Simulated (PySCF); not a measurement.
## Electronic structure of AlClH₂ (SMILES [AlH2][Cl]) in real space

```yaml
atoms:
  - { symbol: Al, position_ang: [-0.1588, 0.0177, -0.2026] }
  - { symbol: Cl, position_ang: [1.9143, -0.1762, -0.5209] }
  - { symbol: H, position_ang: [-0.8442, 1.3638, -0.6635] }
  - { symbol: H, position_ang: [-0.9045, -1.1960, 0.4781] }
```

Geometry: PBE0-D3(BJ)/def2-SVP.

Method: DFT single point, gas phase, functional M06-2X in PySCF.

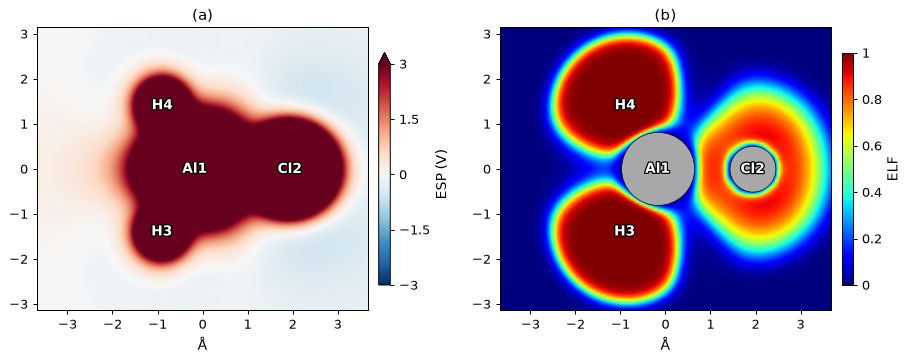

Figure 1. (a) molecular electrostatic potential; (b) electron localisation function on the molecular plane. Grey discs cover the atomic cores in the ELF map.

> What do the fields say about this system?

The plane passes through Al, Cl and H nuclei.
Al–Cl (2.11 Å): the ELF peaks at about 0.85 in the valence shell of Cl, 0.9 Å from its nucleus, and is about 0.80 at the midpoint.
Al–H (1.58 Å): the ELF climbs to about 1 towards the hydrogen.
The ELF also peaks beside Cl2, away from the bonds: lone-pair regions.
In this plane, outside the dense part of the molecule, the potential is most negative (−0.6 V) near Cl2.

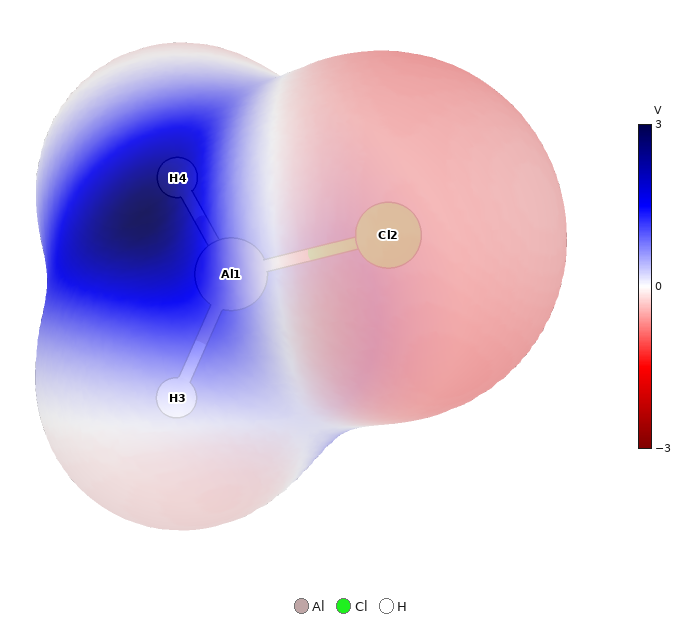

Figure 2. The electrostatic potential painted on the density surface at 0.001 e/bohr³, seen at a tilt; red is negative and blue positive.

> Describe the electrostatic potential map.

The most negative region (about −0.5 V) lies over Cl2, the most positive (about +2.9 V) over Al1.

The PySCF run behind this (4 atoms in its input) took 2.8 s of wall time on one thread of AMD EPYC 7B13, with a peak memory of 0.39 GiB. The host was shared, so the time is rough.
